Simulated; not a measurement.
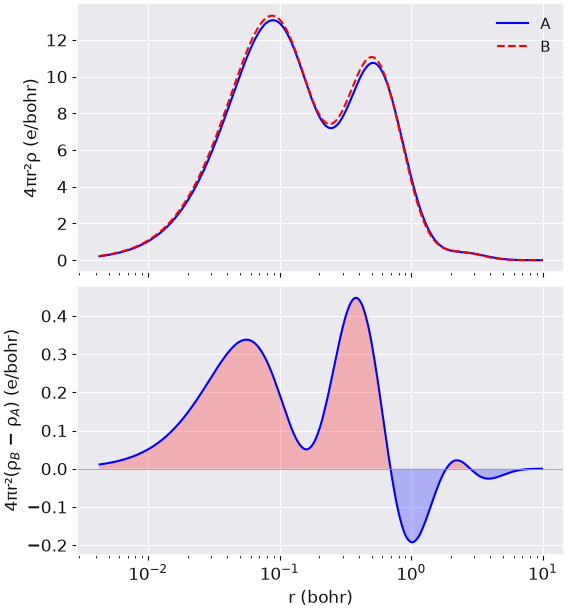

Two nuclei with the same 11 electrons, [Ne] 3s1 (high spin), were computed: Mg⁺; Z = 11.8 with 11 electrons. The calculation used the in-house radial solver at this level: non-relativistic Kohn-Sham, PBE, spin-polarised, spherical densities, point nucleus.

The plot shows both radial densities and the radial density of run B less that of run A; on the logarithmic r axis, areas aren't charges.

### Which run is A and which is B? Where does the charge move?

A is Z = 11.8 with 11 electrons; B is Mg⁺. B holds 0.18 electrons more than A where the difference is positive (most at r = 0.38 bohr) and 0.18 electrons fewer where it is negative (most at r = 1.0 bohr), with no net change. The larger nuclear charge draws every shell in.

Two timed runs behind this took 0.08 s of wall time each, on one thread (processor not recorded).
